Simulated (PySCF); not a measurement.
## Geometry relaxation, with input and output: CH₃GaO

- system: CH₃GaO
- method: PBE0-D3(BJ)/def2-TZVPD geometry optimisation, gas phase (PySCF 2.14.0)

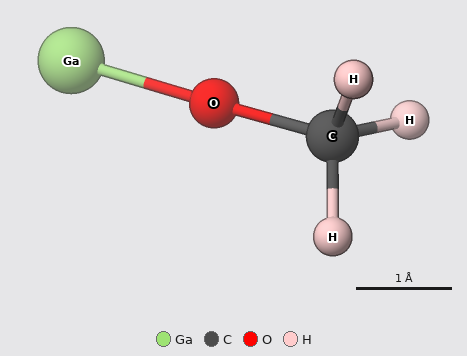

*The starting structure (ball-and-stick view, seen at a tilt). Sticks mark near contacts.*

Bond lengths as drawn: C–H 1.09 to 1.11 Å, C–O 1.42 Å and Ga–O 1.71 Å.

## Input
```
{"job": {"xc": "PBE0", "basis": "def2-TZVPD", "d3": "d3bj", "grid": 3, "kind": "geom", "shake": 0.01}, "charge": 0, "multiplicity": 1, "parts": [{"atoms": "0-0", "charge": 1, "multiplicity": 1}, {"atoms": "1-5", "charge": -1, "multiplicity": 1}]}
Ga     0.677834    -0.201768     0.093654
C      3.592120    -0.631626    -0.942935
O      2.264644    -0.428314    -0.490192
H      4.211721    -1.172352    -0.197338
H      4.079411     0.327944    -1.139052
H      3.583214    -1.197793    -1.872331
```

The first line tells a small driver script what to run in PySCF; the rest is the geometry in Å.

Machine: 1 CPU thread, shared host.

Command:
```bash
OMP_NUM_THREADS=1 python <driver script> task.json out
```

## Output
```
step   0  E = -2039.67067603  max force = 0.053882
step   1  E = -2039.67346712  max force = 0.018172
step   2  E = -2039.67397219  max force = 0.006399
step   3  E = -2039.67408610  max force = 0.000937
step   4  E = -2039.67408878  max force = 0.000210
optimisation converged
```

## Trajectory as extended XYZ (Å, eV, eV/Å), 5 frames, from step=0 to step=4
```
6
Properties=species:S:1:pos:R:3:forces:R:3 step=0 energy=-55502.26612
Ga    0.6778   -0.2018    0.0936   -1.8968   0.2695   0.7004
C     3.5921   -0.6316   -0.9429   -0.4259   0.1002   0.5189
O     2.2646   -0.4283   -0.4902    2.7707  -0.4363  -0.8619
H     4.2117   -1.1724   -0.1973   -0.4299   0.1733  -0.2562
H     4.0794    0.3279   -1.1390   -0.0393   0.0533   0.0178
H     3.5832   -1.1978   -1.8723    0.0212  -0.1600  -0.1190
6
Properties=species:S:1:pos:R:3:forces:R:3 step=1 energy=-55502.34207
Ga    0.6785   -0.1508    0.0653    0.7257  -0.1066  -0.2659
C     3.6690   -0.6078   -0.9892    0.0920  -0.0088  -0.0855
O     2.3725   -0.3966   -0.5596   -0.9345   0.1486   0.3197
H     4.2443   -1.1604   -0.2388    0.0698  -0.0288   0.0175
H     4.1808    0.3444   -1.1762    0.0261  -0.0072  -0.0001
H     3.6851   -1.1863   -1.9220    0.0209   0.0027   0.0143
6
Properties=species:S:1:pos:R:3:forces:R:3 step=2 energy=-55502.35581
Ga    0.6910   -0.1519    0.0601    0.3290  -0.0490  -0.1197
C     3.6652   -0.6075   -0.9878    0.0554  -0.0088  -0.0306
O     2.3638   -0.3947   -0.5571   -0.3279   0.0506   0.1215
H     4.2469   -1.1609   -0.2399   -0.0215   0.0063   0.0033
H     4.1799    0.3432   -1.1757   -0.0181  -0.0030   0.0109
H     3.6834   -1.1858   -1.9202   -0.0169   0.0039   0.0146
6
Properties=species:S:1:pos:R:3:forces:R:3 step=3 energy=-55502.35891
Ga    0.7079   -0.1540    0.0554   -0.0482   0.0062   0.0185
C     3.6637   -0.6072   -0.9881    0.0306  -0.0094   0.0017
O     2.3621   -0.3936   -0.5568    0.0200   0.0020  -0.0124
H     4.2414   -1.1605   -0.2378   -0.0009   0.0023  -0.0059
H     4.1765    0.3441   -1.1740   -0.0019  -0.0040  -0.0026
H     3.6785   -1.1864   -1.9192    0.0004   0.0031   0.0006
6
Properties=species:S:1:pos:R:3:forces:R:3 step=4 energy=-55502.35898
Ga    0.7057   -0.1532    0.0562    0.0012  -0.0011   0.0005
C     3.6642   -0.6075   -0.9880    0.0108  -0.0037  -0.0028
O     2.3621   -0.3933   -0.5567   -0.0061   0.0044   0.0011
H     4.2423   -1.1608   -0.2382   -0.0026   0.0004   0.0003
H     4.1772    0.3435   -1.1745   -0.0017  -0.0003   0.0002
H     3.6788   -1.1864   -1.9192   -0.0016   0.0004   0.0007
```

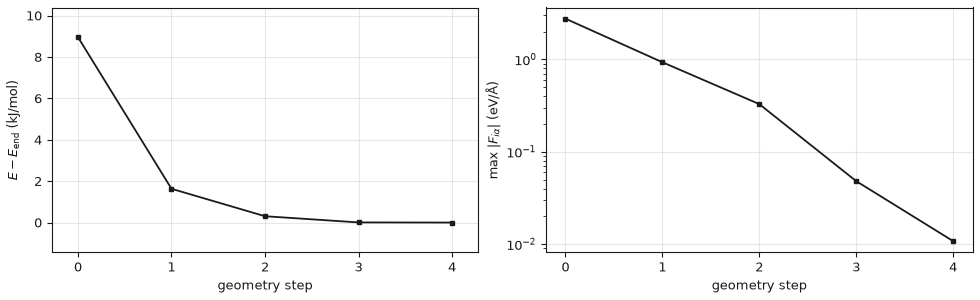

*Progress of the relaxation, step by step (steps are counted from 0).*

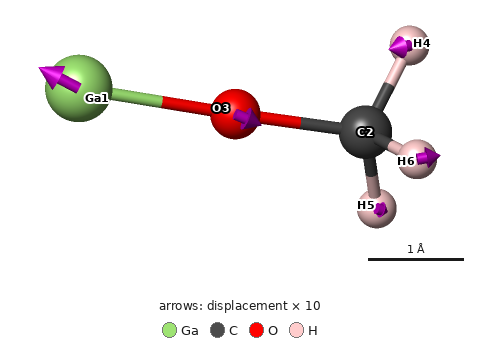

*The starting structure with the displacements as pink arrows, magnified 10 times (ball-and-stick view, seen at a tilt). The two geometries are laid on each other by the best rigid fit.*

Over 4 geometry steps the energy falls by 8.96 kJ/mol. The largest force component goes from 2.8 to 0.011 eV/Å. The largest move after the best rigid fit is that of Ga1, 0.049 Å. By element the largest moves are Ga 0.049 Å, O 0.032 Å, H 0.027 Å, C 0.007 Å. Among the contacts that change: Ga1–O3 1.706 → 1.782 Å, C2–O3 1.417 → 1.388 Å, C2–H4 1.110 → 1.097 Å. (Atoms are counted from 1 in the order of the input.)

## Summary

| quantity | value |
| --- | --- |
| outcome | converged |
| total energy | −2039.674089 hartree |
| dipole moment | 0.07 D |
| point group | C3v |
| wall time | 68 s |
| peak memory | 0.61 GiB |

Hardware used: one thread of Arm Neoverse N1. The machine was shared with other jobs.
